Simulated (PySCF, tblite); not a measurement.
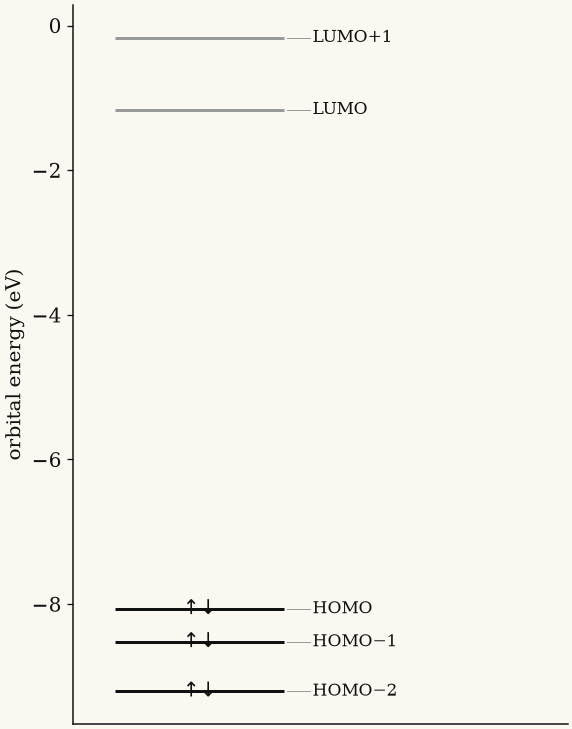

Kohn-Sham orbital energies near the frontier, PBE0/def2-SVPD with PySCF, at a GFN2-xTB geometry (a minimum by its frequencies), isolated molecule; empty levels in grey, levels within 0.03 eV side by side.

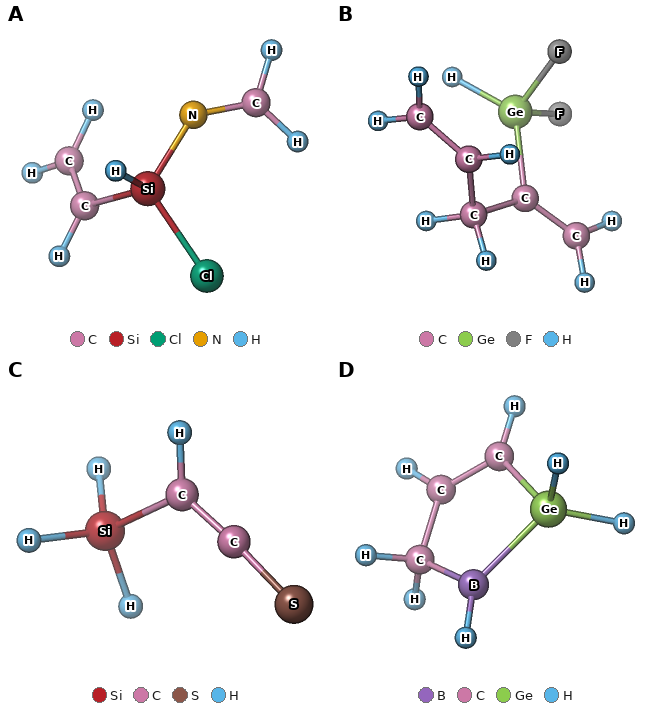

Question: Which molecule has this level scheme? The candidates are drawn in the second picture.

Answer: Structure B, C₅H₈F₂Ge, SMILES C=CC[C](=C)[GeH]([F])[F], singlet. HOMO −8.07 eV, LUMO −1.16 eV, separation 6.90 eV.

Known limits of this run: the tight-binding geometry is rougher than a DFT one and adds to the error; one conformer of a flexible molecule; empty levels above zero depend strongly on the basis.
